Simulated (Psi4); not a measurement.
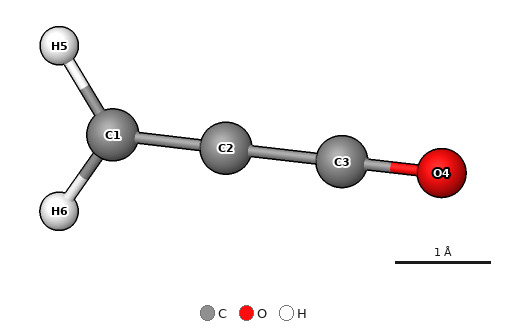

The structure (ball-and-stick view, seen at a tilt; atoms are numbered from 1 in the order of the input). Bond lengths as drawn: C–C 1.28 to 1.32 Å, C–H 1.09 to 1.10 Å and C–O 1.13 Å.

## Run report: C$_{3}$H$_{2}$O (charge +1), field calculation

System: C$_{3}$H$_{2}$O, charge +1, multiplicity 2, SMILES [CH2+][C]=C=O.
Method: MS2h/DZP, UKS, in an applied electric field (Psi4 1.11).

The geometry comes from this level: GFN2-xTB.

## Input (c3h2o.in)
```
memory 1.6 GB

molecule {
  1 2
  C     -0.300140     0.977400    -0.300850
  C      0.059050    -0.199820     0.062550
  C      0.430620    -1.405680     0.432960
  O      0.751350    -2.442640     0.751450
  H      0.269630     1.599230    -1.000250
  H     -1.210500     1.471500     0.054140
  symmetry c1
  no_reorient
  no_com
}

set globals {
  basis          DZP
  reference      uks
  scf_type       df
  perturb_h      true
  perturb_with   dipole
  perturb_dipole [-0.0, -0.005, -0.0]
}

e_tot, wfn = energy('ms2h', return_wfn=True)
print_variables()
```

Machine: 1 thread of Intel Xeon (Granite Rapids), 16 GiB of memory available, shared host.

Launch command:
```bash
psi4 -i c3h2o.in -o c3h2o.out -n 1
```

## Log
```
Psi4 1.11 release

   => Loading Basis Set <=

    Name: DZP
    Role: ORBITAL
    Keyword: BASIS

         ---------------------------------------------------------
                                   SCF
                              UKS Reference
                        1 Threads,   1525 MiB Core
         ---------------------------------------------------------

  ==> Geometry <==

    Molecular point group: c1
    Full point group: C1

    Geometry (in Angstrom), charge = 1, multiplicity = 2:

       Center              X                  Y                   Z               Mass
    ------------   -----------------  -----------------  -----------------  -----------------
         C           -0.300140000000     0.977400000000    -0.300850000000    12.000000000000
         C            0.059050000000    -0.199820000000     0.062550000000    12.000000000000
         C            0.430620000000    -1.405680000000     0.432960000000    12.000000000000
         O            0.751350000000    -2.442640000000     0.751450000000    15.994914619570
         H            0.269630000000     1.599230000000    -1.000250000000     1.007825032230
         H           -1.210500000000     1.471500000000     0.054140000000     1.007825032230

  Running in c1 symmetry.

  Rotational constants: A =     10.07920  B =      0.10436  C =      0.10329 [cm^-1]
  Rotational constants: A = 302166.94037  B =   3128.73296  C =   3096.66923 [MHz]
  Nuclear repulsion =   89.430403718024380

  Charge       = 1
  Multiplicity = 2
  Electrons    = 27
  Nalpha       = 14
  Nbeta        = 13

  ==> Algorithm <==

  SCF Algorithm Type is DF.
  DIIS enabled.
  MOM disabled.
  Fractional occupation disabled.
  Guess Type is SAD.
  Energy threshold   = 1.00e-06
  Density threshold  = 1.00e-06
  Integral threshold = 1.00e-12

  ==> Primary Basis <==

  Basis Set: DZP
    Blend: DZP
    Number of shells: 34
    Number of basis functions: 74
    Number of Cartesian functions: 74
    Spherical Harmonics?: false
    Max angular momentum: 2

  ==> DFT Potential <==

   => LibXC <=

    Version 7.1.2

   => Composite Functional: MGGA_MS2H <=

   MGGA_MS2h Hybrid Meta-GGA XC Functional

    Deriv               =              1
    GGA                 =           TRUE
    Meta                =           TRUE

    Exchange Hybrid     =           TRUE
    MP2 Hybrid          =          FALSE

   => Exchange Functionals <=

    1.0000   XC_HYB_MGGA_X_MS2H

   => Exact (HF) Exchange <=

    0.0900               HF

   => Correlation Functionals <=

    1.0000   XC_GGA_C_REGTPSS

   => LibXC Density Thresholds  <==

    XC_GGA_C_REGTPSS:  1.00E-15
    XC_HYB_MGGA_X_MS2H:  1.00E-15

   => Molecular Quadrature <=

    Radial Scheme          =       TREUTLER
    Pruning Scheme         =           NONE
    Nuclear Scheme         =       TREUTLER

    Blocking Scheme        =         OCTREE
    BS radius alpha        =              1
    Pruning alpha          =              1
    Radial Points          =             75
    Spherical Points       =            302
    Total Points           =         129565
    Total Blocks           =           1040
    Max Points             =            256
    Max Functions          =             72
    Weights Tolerance      =       1.00E-15

   => Loading Basis Set <=

    Name: (DZP AUX)
    Role: JKFIT
    Keyword: DF_BASIS_SCF

  ==> Integral Setup <==

  DFHelper Memory: AOs need 0.019 GiB; user supplied 0.558 GiB.
  SCF_SUBTYPE=INCORE selected. In-core MEM_DF algorithm will be used.
  Using in-core AOs.

  ==> MemDFJK: Density-Fitted J/K Matrices <==

    J tasked:                   Yes
    K tasked:                   Yes
    wK tasked:                   No
    Memory [MiB]:               571
    Algorithm:                 Core
    Schwarz Cutoff:           1E-12
    Mask sparsity (%):       3.3601
    Fitting Condition:        1E-10

   => Auxiliary Basis Set <=

  Basis Set: (DZP AUX)
    Blend: DEF2-UNIVERSAL-JKFIT
    Number of shells: 112
    Number of basis functions: 400
    Number of Cartesian functions: 400
    Spherical Harmonics?: false
    Max angular momentum: 4

  Cached 100.0% of DFT collocation blocks in 0.559 [GiB].

  Perturbing V by -0.005000 mu(y).
  Minimum eigenvalue in the overlap matrix is 1.9817580812E-03.
  Reciprocal condition number of the overlap matrix is 3.0048462140E-04.
    Using symmetric orthogonalization.

  ==> Pre-Iterations <==

  SCF Guess: Superposition of Atomic Densities via on-the-fly atomic UHF (no occupation information).

   -------------------------
    Irrep   Nso     Nmo
   -------------------------
     A         74      74
   -------------------------
    Total      74      74
   -------------------------

  ==> Iterations <==

                           Total Energy        Delta E     RMS |[F,P]|

   @DF-UKS iter SAD:  -190.18426848560227   -1.90184e+02   0.00000e+00
   @DF-UKS iter   1:  -190.31379031174839   -1.29522e-01   5.83167e-03 DIIS/ADIIS
   @DF-UKS iter   2:  -190.27533846079331    3.84519e-02   7.44932e-03 DIIS/ADIIS
   @DF-UKS iter   3:  -190.39400710306009   -1.18669e-01   2.40824e-03 DIIS/ADIIS
   @DF-UKS iter   4:  -190.40664881270044   -1.26417e-02   8.44770e-04 DIIS/ADIIS
   @DF-UKS iter   5:  -190.40832947263050   -1.68066e-03   2.49320e-04 DIIS/ADIIS
   @DF-UKS iter   6:  -190.40844162371863   -1.12151e-04   1.96297e-04 DIIS/ADIIS
   @DF-UKS iter   7:  -190.40857424232769   -1.32619e-04   2.71250e-05 DIIS
   @DF-UKS iter   8:  -190.40858112257118   -6.88024e-06   1.01976e-05 DIIS
   @DF-UKS iter   9:  -190.40858244895659   -1.32639e-06   4.72969e-06 DIIS
   @DF-UKS iter  10:  -190.40858273891115   -2.89955e-07   1.47753e-06 DIIS
   @DF-UKS iter  11:  -190.40858278521452   -4.63034e-08   5.55034e-07 DIIS
  Energy and wave function converged.

  ==> Post-Iterations <==

   Electrons on quadrature grid:
      Nalpha   =   14.0000005637 ; deviation = 5.637e-07
      Nbeta    =   13.0000008390 ; deviation = 8.390e-07
      Ntotal   =   27.0000014027 ; deviation = 1.403e-06

   @Spin Contamination Metric:   7.525141329E-03
   @S^2 Expected:                7.500000000E-01
   @S^2 Observed:                7.575251413E-01
   @S   Expected:                5.000000000E-01
   @S   Observed:                5.000000000E-01

    Orbital Energies [Eh]
    ---------------------

    Alpha Occupied:

       1A    -19.434759     2A    -10.558303     3A    -10.473598
       4A    -10.448679     5A     -1.438057     6A     -1.109415
       7A     -0.988987     8A     -0.794617     9A     -0.767722
      10A     -0.753141    11A     -0.729617    12A     -0.702765
      13A     -0.578950    14A     -0.529919

    Alpha Virtual:

      15A     -0.368617    16A     -0.238142    17A     -0.153361
      18A     -0.137113    19A     -0.063296    20A     -0.011682
      21A      0.013093    22A      0.018551    23A      0.043451
      24A      0.056920    25A      0.091356    26A      0.134896
      27A      0.148853    28A      0.170081    29A      0.242806
      30A      0.283681    31A      0.364121    32A      0.500543
      33A      0.593456    34A      0.624429    35A      0.638980
      36A      0.745942    37A      0.782252    38A      0.856448
      39A      0.859564    40A      0.967485    41A      0.980661
      42A      1.059681    43A      1.094814    44A      1.100106
      45A      1.115226    46A      1.311270    47A      1.377037
      48A      1.402924    49A      1.549658    50A      1.558929
      51A      1.690546    52A      1.706411    53A      1.764120
      54A      1.785149    55A      1.846628    56A      2.133461
      57A      2.173388    58A      2.175020    59A      2.238449
      60A      2.442340    61A      2.685406    62A      2.726309
      63A      2.829227    64A      2.844905    65A      3.121484
      66A      3.250529    67A      3.596759    68A      3.908129
      69A      4.013315    70A      4.482730    71A     26.043937
      72A     26.267223    73A     26.301334    74A     43.650404

    Beta Occupied:

       1A    -19.426841     2A    -10.557935     3A    -10.461986
       4A    -10.449775     5A     -1.424545     6A     -1.083610
       7A     -0.979870     8A     -0.784704     9A     -0.759336
      10A     -0.727271    11A     -0.712901    12A     -0.682429
      13A     -0.575783

    Beta Virtual:

      14A     -0.426073    15A     -0.367701    16A     -0.193279
      17A     -0.147538    18A     -0.122753    19A     -0.054501
      20A     -0.003009    21A      0.025638    22A      0.025982
      23A      0.048395    24A      0.077351    25A      0.098174
      26A      0.136638    27A      0.164720    28A      0.176169
      29A      0.251811    30A      0.299662    31A      0.371690
      32A      0.509415    33A      0.599409    34A      0.640904
      35A      0.649743    36A      0.754725    37A      0.790542
      38A      0.871682    39A      0.872633    40A      0.973067
      41A      1.000192    42A      1.082197    43A      1.099816
      44A      1.116357    45A      1.134107    46A      1.338883
      47A      1.408550    48A      1.420572    49A      1.572478
      50A      1.575503    51A      1.708304    52A      1.731414
      53A      1.786665    54A      1.809722    55A      1.864513
      56A      2.153569    57A      2.186471    58A      2.188215
      59A      2.259234    60A      2.456333    61A      2.698692
      62A      2.748035    63A      2.838528    64A      2.866037
      65A      3.129993    66A      3.274027    67A      3.617995
      68A      3.923237    69A      4.029956    70A      4.506026
      71A     26.045217    72A     26.261025    73A     26.290248
      74A     43.642472

    Final Occupation by Irrep:
              A
    DOCC [    13 ]
    SOCC [     1 ]
    NA   [    14 ]
    NB   [    13 ]

  @DF-UKS Final Energy:  -190.40858278521452

   => Energetics <=

    Nuclear Repulsion Energy =             89.4304037180243796
    One-Electron Energy =                -426.1174641655431969
    Two-Electron Energy =                 169.3775130379925145
    DFT Exchange-Correlation Energy =     -23.0990353756881923
    Empirical Dispersion Energy =           0.0000000000000000
    VV10 Nonlocal Energy =                  0.0000000000000000
    Total Energy =                       -190.4085827852145201

  UHF NO Occupations:
  HONO-2 :   12  A 1.9993381
  HONO-1 :   13  A 1.9976103
  HONO-0 :   14  A 1.0000000
  LUNO+0 :   15  A 0.0023897
  LUNO+1 :   16  A 0.0006619
  LUNO+2 :   17  A 0.0002961
  LUNO+3 :   18  A 0.0001371

Computation Completed

Properties will be evaluated at   0.000000,   0.000000,   0.000000 [a0]

Properties computed using the SCF density matrix

 Multipole Moments:

 ------------------------------------------------------------------------------------
     Multipole            Electronic (a.u.)      Nuclear  (a.u.)        Total (a.u.)
 ------------------------------------------------------------------------------------

 L = 1.  Multiply by 2.5417464519 to convert [e a0] to [Debye]
 Dipole X            :        -11.7775934           11.7297379           -0.0478555
 Dipole Y            :         38.4669932          -38.2461482            0.2208451
 Dipole Z            :        -11.8284807           11.7795133           -0.0489674
 Magnitude           :                                                    0.2312153

 ------------------------------------------------------------------------------------

	total time  =          6 seconds =       0.10 minutes

  Variable Map:
  ----------------------------------------------------------------------------
  "CURRENT ENERGY"              =>    -190.408582785215
  "CURRENT REFERENCE ENERGY"    =>    -190.408582785215
  "DD SOLVATION ENERGY"         =>       0.000000000000
  "DFT FUNCTIONAL TOTAL ENERGY" =>    -190.408582785215
  "DFT TOTAL ENERGY"            =>    -190.408582785215
  "DFT VV10 ENERGY"             =>       0.000000000000
  "DFT XC ENERGY"               =>     -23.099035375688
  "GRID ELECTRONS ALPHA"        =>      14.000000563742
  "GRID ELECTRONS BETA"         =>      13.000000839000
  "GRID ELECTRONS TOTAL"        =>      27.000001402742
  "NUCLEAR REPULSION ENERGY"    =>      89.430403718024
  "ONE-ELECTRON ENERGY"         =>    -426.117464165543
  "PCM POLARIZATION ENERGY"     =>       0.000000000000
  "PE ENERGY"                   =>       0.000000000000
  "SCF ITERATION ENERGY"        =>    -190.408582785215
  "SCF ITERATIONS"              =>      11.000000000000
  "SCF TOTAL ENERGY"            =>    -190.408582785215
  "TWO-ELECTRON ENERGY"         =>     169.377513037993
  "XC GRID RADIAL POINTS"       =>      75.000000000000
  "XC GRID SPHERICAL POINTS"    =>     302.000000000000
  "XC GRID TOTAL POINTS"        =>  129565.000000000000

  Array Variable Map:
  ----------------------------------------------------------------------------
  "CURRENT DIPOLE"              =>      -0.047855489400 ... -0.048967376339 1 by 3
  "SCF DIPOLE"                  =>      -0.047855489400 ... -0.048967376339 1 by 3
  "SCF TOTAL ENERGIES"          =>    -190.184268485602 ... -190.408582785215 1 by 12

    Psi4 run time: 0:00:06.45
```

## Summary

- outcome: converged
- total energy: −190.408583 hartree
- basis functions: 74
- ⟨S²⟩: 0.758
- wall time: 7.5 s
- peak memory: 0.8 GiB
